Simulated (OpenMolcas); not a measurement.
**C$_{3}$H$_{11}$AlO: single-point calculation (part 1 of 2)**

System: C$_{3}$H$_{11}$AlO.
Method: CASPT2/6-31G* (OpenMolcas 26.06).

A bond length was changed on purpose from its optimised value.

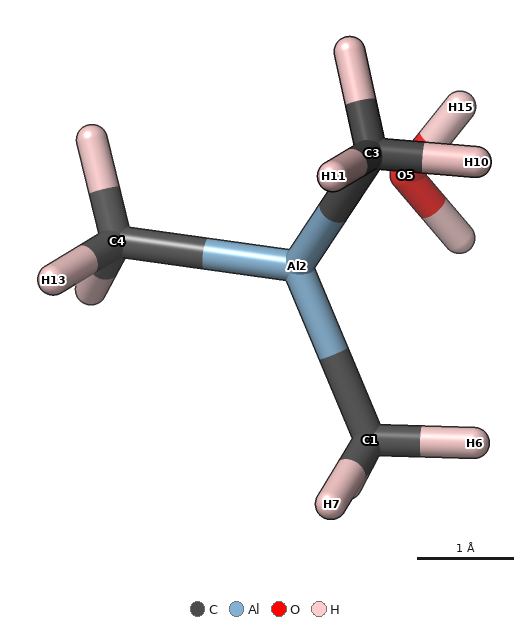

**Figure 1.** The structure as given in the input (stick view, seen at a tilt; atoms are numbered from 1 in the order of the input). Sticks mark near contacts.

Input:
```
>>> EXPORT MOLCAS_PRINT=2
&gateway
baslib=$CurrDir
basisset
C.6-31Gs....
C1 -0.434918 0.600243 -1.909675 angstrom
C3 1.901992 0.531503 0.543515 angstrom
C4 -0.007688 -2.194007 -0.054435 angstrom
End of Basis
basisset
Al.6-31Gs....
Al2 0.288642 -0.263397 -0.282545 angstrom
End of Basis
basisset
O.6-31Gs....
O5 -1.268240 0.678630 1.227590 angstrom
End of Basis
basisset
H.6-31Gs....
H6 -0.382688 1.695213 -1.883715 angstrom
H7 0.134012 0.291773 -2.794225 angstrom
H8 -1.476148 0.322733 -2.114685 angstrom
H9 2.046612 0.221033 1.585595 angstrom
H10 1.910362 1.627743 0.520065 angstrom
H11 2.804592 0.211223 0.010635 angstrom
H12 0.186462 -2.528087 0.970225 angstrom
H13 0.657172 -2.774537 -0.704245 angstrom
H14 -1.030648 -2.492237 -0.307145 angstrom
H15 -0.808840 1.221910 1.877580 angstrom
H16 -1.880870 1.252980 0.754900 angstrom
End of Basis
&seward
&rasscf
fileorb=$CurrDir/step2.RasOrb
spin=1
nactel=8 0 0
inactive=21
ras2=8
orblisting=Few
orbappear=Compact
&caspt2
ipea=0.25
imaginary=0.1
frozen=9
```

Hardware: 1 thread of Intel Xeon @ 2.50GHz (Skylake/Cascade Lake), 160 GiB of memory available, shared host.

Launched with:
```bash
export MOLCAS_MEM=1860
pymolcas step3.input > step3.log
```

The program's output:
```
--- Start Module: gateway ---

                                              &GATEWAY

                       available to each process: 1.9 GB of memory, 1 thread

 Basis Set     1 Label: C.6-31GS....
 Basis set is read from library:.
 basistype.tbl is not found

 Basis Set     2 Label: AL.6-31GS....
 Basis set is read from library:.
 basistype.tbl is not found

 Basis Set     3 Label: O.6-31GS....
 Basis set is read from library:.
 basistype.tbl is not found

 Basis Set     4 Label: H.6-31GS....
 Basis set is read from library:.
 basistype.tbl is not found

++    Symmetry information:
      ---------------------

                    Character Table for C1

                             E
                    a        1  x, y, xy, Rz, z, xz, Ry, yz, Rx, I
--

++    Basis set information:
      ----------------------

      Basis set label: C.6-31GS.........

      Electronic valence basis set:
      ------------------
      Associated Effective Charge   6.000000 au
      Associated Actual Charge      6.000000 au
      Nuclear Model: Point charge

      Shell  nPrim  nBasis  Cartesian Spherical Contaminant
         s      10       3        X
         p       4       2        X
         d       1       1                 X

      Basis set label: AL.6-31GS.........

      Electronic valence basis set:
      ------------------
      Associated Effective Charge  13.000000 au
      Associated Actual Charge     13.000000 au
      Nuclear Model: Point charge

      Shell  nPrim  nBasis  Cartesian Spherical Contaminant
         s      16       4        X
         p      10       3        X
         d       1       1                 X

      Basis set label: O.6-31GS.........

      Electronic valence basis set:
      ------------------
      Associated Effective Charge   8.000000 au
      Associated Actual Charge      8.000000 au
      Nuclear Model: Point charge

      Shell  nPrim  nBasis  Cartesian Spherical Contaminant
         s      10       3        X
         p       4       2        X
         d       1       1                 X

      Basis set label: H.6-31GS.........

      Electronic valence basis set:
      ------------------
      Associated Effective Charge   1.000000 au
      Associated Actual Charge      1.000000 au
      Nuclear Model: Point charge

      Shell  nPrim  nBasis  Cartesian Spherical Contaminant
         s       4       2        X
--

++    Molecular structure info:
      -------------------------

                    ************************************************
                    **** Cartesian Coordinates / bohr, angstrom ****
                    ************************************************

     Center  Label                x              y              z                     x              y              z
        1      C1              -0.821876       1.134295      -3.608763             -0.434918       0.600243      -1.909675
        2      C3               3.594244       1.004395       1.027094              1.901992       0.531503       0.543515
        3      C4              -0.014528      -4.146072      -0.102867             -0.007688      -2.194007      -0.054435
        4      AL2              0.545454      -0.497748      -0.533933              0.288642      -0.263397      -0.282545
        5      O5              -2.396626       1.282425       2.319809             -1.268240       0.678630       1.227590
        6      H6              -0.723176       3.203488      -3.559705             -0.382688       1.695213      -1.883715
        7      H7               0.253246       0.551371      -5.280320              0.134012       0.291773      -2.794225
        8      H8              -2.789515       0.609877      -3.996175             -1.476148       0.322733      -2.114685
        9      H9               3.867536       0.417692       2.996340              2.046612       0.221033       1.585595
       10      H10              3.610061       3.075988       0.982780              1.910362       1.627743       0.520065
       11      H11              5.299911       0.399154       0.020097              2.804592       0.211223       0.010635
       12      H12              0.352362      -4.777392       1.833460              0.186462      -2.528087       0.970225
       13      H13              1.241875      -5.243115      -1.330830              0.657172      -2.774537      -0.704245
       14      H14             -1.947642      -4.709645      -0.580420             -1.030648      -2.492237      -0.307145
       15      H15             -1.528486       2.309075       3.548112             -0.808840       1.221910       1.877580
       16      H16             -3.554329       2.367789       1.426554             -1.880870       1.252980       0.754900

                    *************************************************
                    **** InterNuclear Distances / bohr, angstrom ****
                    *************************************************

     Atom centers         bohr        angstrom
   16 H16       5 O5      1.821042        0.963654
   15 H15       5 O5      1.821100        0.963685
   12 H12       3 C4      2.069429        1.095094
   14 H14       3 C4
   11 H11       2 C3      2.071149        1.096005
    7 H7        1 C1      2.071181        1.096022
   13 H13       3 C4      2.071218        1.096041
    6 H6        1 C1      2.072127        1.096522
   10 H10       2 C3
    8 H8        1 C1      2.072850        1.096905
    9 H9        2 C3      2.072882        1.096922
   16 H16      15 H15     2.934024        1.552618
   11 H11       9 H9      3.303039        1.747893
    8 H8        7 H7      3.303157        1.747955
    7 H7        6 H6      3.308722        1.750900
   11 H11      10 H10     3.308745        1.750913
   14 H14      13 H13     3.319748        1.756735
   13 H13      12 H12     3.319768        1.756746
   14 H14      12 H12     3.334880        1.764743
    8 H8        6 H6      3.344710        1.769944
   10 H10       9 H9      3.344736        1.769958
    4 AL2       3 C4      3.716136        1.966494
    4 AL2       1 C1      3.740018        1.979132
    4 AL2       2 C3      3.740101        1.979176
    5 O5        4 AL2     4.468635        2.364700
   13 H13       4 AL2     4.861950        2.572833
    7 H7        4 AL2     4.869726        2.576948
   11 H11       4 AL2     4.869932        2.577057
   12 H12       4 AL2     4.894607        2.590115
   14 H14       4 AL2     4.894668        2.590147
    8 H8        4 AL2     4.933151        2.610511
    9 H9        4 AL2     4.933263        2.610570
    6 H6        4 AL2     4.946092        2.617359
   10 H10       4 AL2
   15 H15       4 AL2     5.370528        2.841961
   16 H16       4 AL2     5.372433        2.842969
--

            Nuclear Potential Energy            228.91897696 au

--- Stop Module: gateway /rc=_RC_ALL_IS_WELL_ ---

--- Start Module: seward ---

                                              &SEWARD

                       available to each process: 1.9 GB of memory, 1 thread

               SEWARD will generate:
                  Multipole Moment integrals up to order  2
                  Kinetic Energy integrals
                  Nuclear Attraction integrals (point charge)
                  One-Electron Hamiltonian integrals
                  Velocity integrals
                  Orbital angular momentum around (  0.1509  -0.2089  -0.1497 )
                  Velocity quadrupole around (  0.1509  -0.2089  -0.1497 )
                  Two-Electron Repulsion integrals

                   Integrals are discarded if absolute value <: 1.00E-14
                   Integral cutoff threshold is set to       <: 1.00E-16

            Nuclear Potential Energy            228.91897696 au

      Basis set specifications :
      Symmetry species         a
      Basis functions           96

--- Stop Module: seward /rc=_RC_ALL_IS_WELL_ ---
--- Module seward spent 5 seconds ---

--- Start Module: rasscf ---

                                              &RASSCF

                       available to each process: 1.9 GB of memory, 1 thread

      Header of the ONEINT file:
      --------------------------

      OrdInt status: non-squared

      Cartesian coordinates in angstrom:
      -----------------------------------------------------
      No.  Label        X            Y            Z
      -----------------------------------------------------
       1   C1        -0.43491800   0.60024300  -1.90967500
       2   C3         1.90199200   0.53150300   0.54351500
       3   C4        -0.00768800  -2.19400700  -0.05443500
       4   AL2        0.28864200  -0.26339700  -0.28254500
       5   O5        -1.26824000   0.67863000   1.22759000
       6   H6        -0.38268800   1.69521300  -1.88371500
       7   H7         0.13401200   0.29177300  -2.79422500
       8   H8        -1.47614800   0.32273300  -2.11468500
       9   H9         2.04661200   0.22103300   1.58559500
      10   H10        1.91036200   1.62774300   0.52006500
      11   H11        2.80459200   0.21122300   0.01063500
      12   H12        0.18646200  -2.52808700   0.97022500
      13   H13        0.65717200  -2.77453700  -0.70424500
      14   H14       -1.03064800  -2.49223700  -0.30714500
      15   H15       -0.80884000   1.22191000   1.87758000
      16   H16       -1.88087000   1.25298000   0.75490000
      -----------------------------------------------------
      Nuclear repulsion energy =  228.91897696

++    Wave function specifications:
      -----------------------------

      Number of closed shell electrons          42
      Number of electrons in active shells       8
      Max number of holes in RAS1 space          0
      Max nr of electrons in RAS3 space          0
      Number of inactive orbitals               21
      Number of active orbitals                  8
      Number of secondary orbitals              67
      Spin quantum number                      0.0
      State symmetry                             1
--

++    Orbital specifications:
      -----------------------

      Symmetry species                           1
                                                 a
      Frozen orbitals                            0
      Inactive orbitals                         21
      Active orbitals                            8
      RAS1 orbitals                              0
      RAS2 orbitals                              8
      RAS3 orbitals                              0
      Secondary orbitals                        67
      Deleted orbitals                           0
      Number of basis functions                 96
--

++    CI expansion specifications:
      ----------------------------

      Number of CSFs                          1764
      Number of spin combinations             2485
      Number of determinants                  4900
      Number of root(s) required                 1
      Root chosen for geometry opt.              1
      CI root used                               1

      highest root included in the CI            1
      max. size of the explicit Hamiltonian    200
--

++    Optimization specifications:
      ----------------------------

      RASSCF algorithm: Conventional
      Maximum number of macro iterations       200
      Maximum number of SX iterations          100
      Threshold for RASSCF energy            1.000E-08
      Threshold for max MO rotation          1.000E-01
      Threshold for max BLB element          1.000E-04
      Level shift parameter                  5.000E-01
      Make Quasi-Newton update
--

      The MO-coefficients are taken from the file:
      step2.RasOrb
      Title: RASSCF average (pseudo-natural) orbitals

      Total molecular charge    0.00

      ************************************************************************************************************************
      *                                            Wave function control section                                             *
      ************************************************************************************************************************

                                         RASSCF iterations: Energy and convergence statistics
                                         ----------------------------------------------------

          iter iter root      energy       change     param      element    value   shift minimum  type update hh:mm:ss
 Nr of preliminary CI iterations:   4
        1   1    5    1  -436.84239534    0.00E+00  -5.66E-05   25  88 1 -1.31E-05   0.00   0.00    SX    NO    0:00:01
        2   1    4    1  -436.84239534   -2.97E-09  -2.02E-05   25  52 1 -2.59E-06   0.00   0.00    SX    NO    0:00:00
        3   1    4    1  -436.84239535   -5.03E-10  -1.12E-05   25  52 1 -9.54E-07   0.00   0.00    SX    NO    0:00:00
        4   4    5    1  -436.84239547   -1.26E-07* -4.87E-05   22  50 1 -9.22E-06   0.00   0.00    SX    NO    0:00:00
        5   1    4    1  -436.84239547   -1.69E-09   2.85E-05   22  50 1 -1.85E-06   0.00   1.46    QN   YES    0:00:00
      Convergence after  5 iterations
        6   1    4    1  -436.84239547   -2.98E-10   2.85E-05   11  68 1  1.11E-06   0.00   1.46    QN   YES    0:00:00

      ************************************************************************************************************************
                                                      Wave function printout:
                       occupation of active orbitals, and spin coupling of open shells (u,d: Spin up or down)
      ************************************************************************************************************************

      Note: transformation to natural orbitals
      has been made, which may change the order of the CSFs.

      printout of CI-coefficients larger than  0.05 for root  1
      energy=    -436.842395
      conf/sym  11111111     Coeff  Weight
             1  22220000  -0.98279 0.96587

      Natural orbitals and occupation numbers for root  1
      sym 1:   1.981129   1.987548   1.982290   1.979894   0.018991   0.024714   0.012399   0.013035

      ************************************************************************************************************************
      *                                                    Final results                                                     *
      ************************************************************************************************************************

++    Final optimization conditions:
      ------------------------------

      Average CI energy                            -436.84239547
      RASSCF energy for state  1                   -436.84239547
      Super-CI energy                                -0.00000000
      RASSCF energy change                            0.00000000
      Max change in MO coefficients              -1.617E-04
      Max non-diagonal density matrix element     2.854E-05
      Maximum BLB matrix element                  1.111E-06
      (orbital pair  11,  68 in symmetry   1)
      Norm of electronic gradient            7.287E-06
--

      Final state energy(ies):
      ------------------------

::    RASSCF root number  1 Total energy:   -436.84239547

++    Molecular orbitals:
      -------------------

      Pseudonatural active orbitals and approximate occupation numbers

      MOLECULAR ORBITALS FOR SYMMETRY SPECIES 1: a
```

The OpenMolcas run behind this (16 atoms in its input) took 19 s of wall time on one thread of Intel Xeon Platinum 8259CL (Skylake/Cascade Lake). The machine was shared with other jobs.
